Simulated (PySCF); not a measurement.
**Run report: CH₈O₂Si₂, NMR shielding calculation**

System: CH₈O₂Si₂, SMILES CO[SiH2][SiH2]O.
Method: GIAO mPW1PW91/pcSseg-1 NMR shielding, non-relativistic, IEF-PCM benzene (PySCF 2.14.0).

The geometry comes from this level: GFN2-xTB. Figures and captions count atoms from 1; the log counts them from 0 in places.

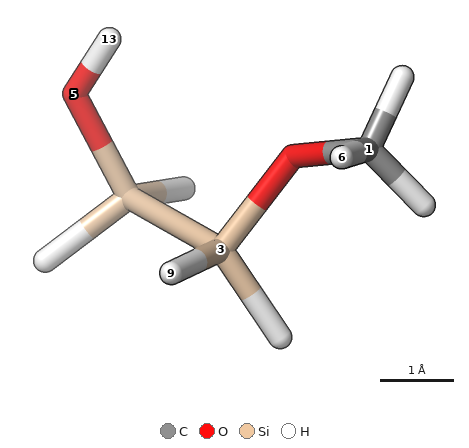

The structure (stick view, seen at a tilt; atoms are numbered from 1 in the order of the input).

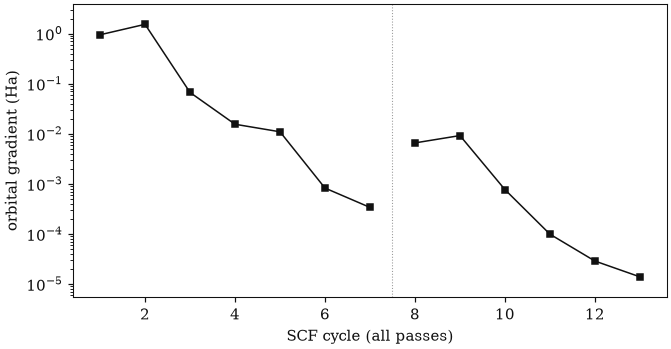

Convergence of the self-consistent field: orbital gradient against the SCF cycle. The dotted line marks the change from a coarse to the final integration grid. The first 7 cycles use a coarse grid, the final grid takes over at cycle 8, and the field converges after 13 cycles in all.

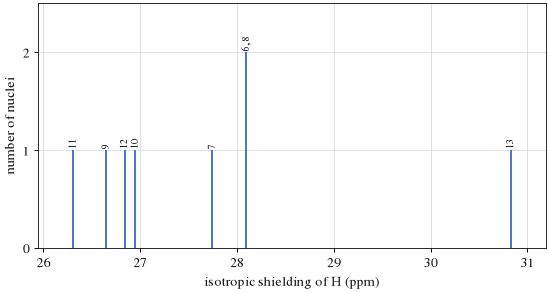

Isotropic shieldings of the hydrogen nuclei in this fixed geometry, labelled by atom number; shielding grows to the right, so chemical shift grows to the left. The least shielded is H11 (26.3 ppm), the most shielded H13 (30.8 ppm).

These pictures come from the run below.

### Input
```
{"job": {"xc": "mPW1PW91", "basis": "pcSseg-1", "solvent": "benzene", "kind": "nmr", "pop": false}, "charge": 0, "multiplicity": 1}
C      2.046802     0.975755     0.875096
O      0.745626     0.624761     0.518187
Si     0.252172    -0.081004    -0.868745
Si    -2.018711    -0.124832    -0.593991
O     -2.483454    -0.872530     0.777448
H      2.691497     0.094368     0.908478
H      2.018164     1.438463     1.862530
H      2.465985     1.684076     0.156954
H      0.964843    -1.363472    -1.023963
H      0.719443     0.709734    -2.020196
H     -2.655521     1.201175    -0.633710
H     -2.662287    -0.974231    -1.591903
H     -2.088946    -0.648989     1.616088
```

The first line tells a small driver script what to run in PySCF; the rest is the geometry in Å.

Launch command:
```bash
OMP_NUM_THREADS=1 python <driver script> task.json out
```

### Output
```
coarse grid: 11472 points
cycle   1  E = -772.1284560604  dE =  4.556e-01  |g| = 9.471e-01  |ddm| = 3.111e+00
cycle   2  E = -771.8524990071  dE =  2.760e-01  |g| = 1.531e+00  |ddm| = 2.079e+00
cycle   3  E = -772.2851742480  dE = -4.327e-01  |g| = 6.691e-02  |ddm| = 1.510e+00
cycle   4  E = -772.2860782982  dE = -9.041e-04  |g| = 1.551e-02  |ddm| = 6.576e-02
cycle   5  E = -772.2861033846  dE = -2.509e-05  |g| = 1.097e-02  |ddm| = 1.801e-02
cycle   6  E = -772.2861237284  dE = -2.034e-05  |g| = 8.262e-04  |ddm| = 7.833e-03
cycle   7  E = -772.2861238528  dE = -1.244e-07  |g| = 3.395e-04  |ddm| = 1.143e-03
final grid: 100456 points
cycle   8  E = -772.3338891452  dE = -1.813e-05  |g| = 6.581e-03  |ddm| = 1.465e-02
cycle   9  E = -772.3338820620  dE =  7.083e-06  |g| = 9.217e-03  |ddm| = 9.086e-03
cycle  10  E = -772.3338967334  dE = -1.467e-05  |g| = 7.695e-04  |ddm| = 5.884e-03
cycle  11  E = -772.3338968601  dE = -1.267e-07  |g| = 9.919e-05  |ddm| = 6.931e-04
cycle  12  E = -772.3338968623  dE = -2.201e-09  |g| = 2.887e-05  |ddm| = 9.554e-05
cycle  13  E = -772.3338968624  dE = -1.301e-10  |g| = 1.396e-05  |ddm| = 3.406e-05
converged SCF energy = -772.3338968624

GIAO shielding tensors (ppm)
atom      isotropic    diamagn.    paramagn.     s11        s22        s33       span
  0 C      129.071     241.678    -112.607    100.950    101.802    184.460     83.510
  1 O      358.441     401.762     -43.321    308.530    368.435    398.357     89.827
  2 Si     375.299     881.947    -506.647    308.443    338.494    478.962    170.519
  3 Si     377.516     878.808    -501.292    317.427    348.104    467.018    149.591
  4 O      347.434     388.833     -41.400    306.216    355.362    380.723     74.508
  5 H       28.090      28.716      -0.625     24.286     25.690     34.295     10.009
  6 H       27.746      28.236      -0.489     23.399     25.563     34.276     10.877
  7 H       28.104      28.276      -0.172     24.302     25.717     34.292      9.990
  8 H       26.646      30.776      -4.130     23.734     24.821     31.382      7.649
  9 H       26.950      30.467      -3.517     24.169     25.437     31.243      7.074
 10 H       26.309      29.173      -2.864     22.847     24.973     31.108      8.261
 11 H       26.839      28.840      -2.001     23.609     25.796     31.112      7.504
 12 H       30.827      33.095      -2.268     21.929     26.640     43.913     21.984
```

### Results in brief

```csv
quantity,value
outcome,converged
total energy,−772.333897 hartree
HOMO,−7.89 eV
LUMO,−0.35 eV
dipole moment,2.58 D
"isotropic shielding, C",129.1 ppm
"isotropic shielding, O",347.4 to 358.4 ppm
"isotropic shielding, Si",375.3 to 377.5 ppm
"isotropic shielding, H",26.3 to 30.8 ppm
hardware,"1 CPU thread, shared host"
wall time,12 s
peak memory,0.88 GiB
```

Hardware: one thread of Intel Xeon Platinum 8488C. The machine was shared with other jobs.
